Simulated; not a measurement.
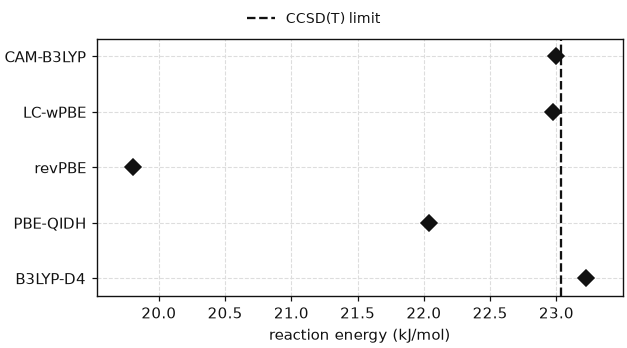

Electronic reaction energy of Ge₂H₆ ([GeH3][GeH3]) + C₂H₆F₂GeS (C[S][Ge]([CH3])([F])[F]) → CH₈Ge₂ ([CH3][GeH2][GeH3]) + CH₄F₂GeS (C[S][GeH]([F])[F]) (SMILES in brackets) at several levels (functionals in def2-TZVPP unless a basis is named), isolated molecules at PBE0-D4 triple-zeta geometries, minima by their frequencies, no zero-point or thermal terms. The line is frozen-core CCSD(T) at the basis limit (MP2 extrapolated from triple and quadruple zeta, plus CCSD(T) less MP2 in a smaller set). PBE-QIDH holds a correlation term that converges slowly with the basis, so part of the distance to the limit is basis error. No dispersion term is added to CAM-B3LYP, LC-wPBE, revPBE and PBE-QIDH.

**What do zero-point energy and temperature add?**

Zero-point change 1.5 kJ/mol; at 298.15 K and 1 bar the CCSD(T) limit plus thermal terms gives an enthalpy of reaction of 23.6 and a free energy of 18.8 kJ/mol (harmonic PBE0-D4 modes, ideal gas).

**Which level comes closest to the line (CCSD(T) limit), and which misses most?**

Closest CAM-B3LYP (23.0 kJ/mol) and LC-wPBE (23.0 kJ/mol), against 23.0 kJ/mol; farthest revPBE (19.8 kJ/mol).

Known limits of this run: no scalar relativity up to krypton; outer-core shells are correlated without core-valence functions, which makes the correlated values less sure; one conformer of each flexible molecule.
